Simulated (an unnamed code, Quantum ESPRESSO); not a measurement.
System: LaP (invented, zincblende type), space group F-43m.

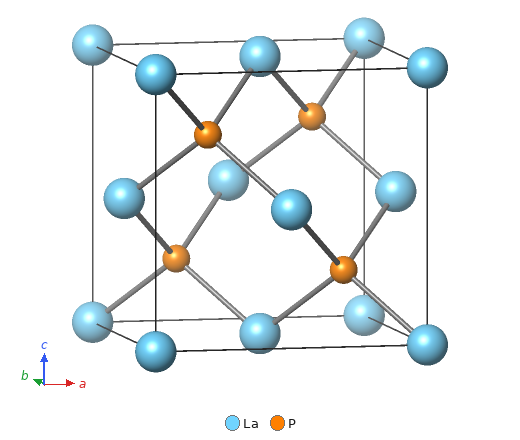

The structure (lanthanum blue, phosphorus orange). Bonds to atoms that aren't drawn are left out. Some periodic images of atoms are drawn too.

It takes space group F-43m (No. 216, cubic). Conventional cell: a = 6.628 Å, b = 6.628 Å, c = 6.628 Å, α = 90.00°, β = 90.00°, γ = 90.00°. La has 4 P at 2.87 Å nearest. Nearest to P lie 4 La at 2.87 Å. Farther neighbours are not listed.

```xyz
2
Lattice="0.0000 3.3142 3.3142 3.3142 0.0000 3.3142 3.3142 3.3142 0.0000" Properties=species:S:1:pos:R:3 pbc="T T T"
La    0.0000    0.0000    0.0000
P     1.6571    1.6571    1.6571
```

Method: DFT PBE, scalar-relativistic, plane waves, PAW (unnamed code). Run with cutoff 420 eV, 6×6×6 k-mesh, fixed occupations. Semilocal functionals usually give gaps that are too small, and light masses that are too light along with them. Spin–orbit coupling is left out, which can shift and split bands of the heavier elements. The structure was built on a prototype and is not known to exist; its stability against other structures was not tested.

**Question.** Give the Born charge (rows field, columns displacement) at this level of theory.

Neutrality makes the Born charges add up to zero. The most electronegative element, P, alone carries negative charge. Mean Born charge (rows field, columns displacement): La1 3.24, P2 -3.24 e.

Born charge (rows field, columns displacement) (e), principal values of the symmetric part by kind of site:

| atom | atoms with these values | low | middle | high | mean |
| --- | --- | --- | --- | --- | --- |
| La1 | 1 | 3.24 | 3.24 | 3.24 | 3.24 |
| P2 | 1 | -3.24 | -3.24 | -3.24 | -3.24 |

In full for La1:

```
3.24 0.00 0.00
0.00 3.24 0.00
0.00 0.00 3.24
```

Wall times in the study that this comes from, which may hold more runs than are used here (PBE, LaP, 2 atoms), on shared hosts:

| program | run | k-mesh | cutoff | dense mesh | hardware | runs | wall time |
| --- | --- | --- | --- | --- | --- | --- | --- |
| unnamed code | SCF | 6×6×6 | 420 eV | – | 4 threads of Arm Neoverse V2 | 2 | 0.47 to 0.68 s each |
| unnamed code | SCF, dense-mesh levels and bands, from a saved state | 6×6×6 | 420 eV | 18×18×18 | 4 threads of Arm Neoverse V2 | 1 | 3.6 s |
| unnamed code | SCF and states at listed k-points, from a saved state | 6×6×6 | 420 eV | – | 4 threads of Arm Neoverse V2 | 3 | 1.7 to 3.8 s each |
| unnamed code | SCF and states at listed k-points | 6×6×6 | 420 eV | – | 4 threads of Arm Neoverse V2 | 4 | 1 to 1.3 s each |
| unnamed code | relaxation of atoms and states at listed k-points | 6×6×6 | 420 eV | – | 4 threads of Arm Neoverse V2 | 2 | 3.8 to 4.1 s each |
| unnamed code | DFPT phonons | 6×6×6 | 420 eV | – | 4 threads of Arm Neoverse V2 | 1 | 9.5 s |

Each time is that of one step. Some steps read the files of earlier runs, which need not all be listed here.

[Launcher and loader lines and one remark on files are left out of these logs.]

[Logs are printed without paths, hosts, clocks, repeated set-up lines and the standing remarks that a program may print on its own settings, such as how far it seeks lower states.]

[Hosts, paths, dates, database ids (printed as entryN), source tags and the programs' standing remarks are cut or masked in the printed files.]

[This study's Quantum ESPRESSO runs used version 7.5.]
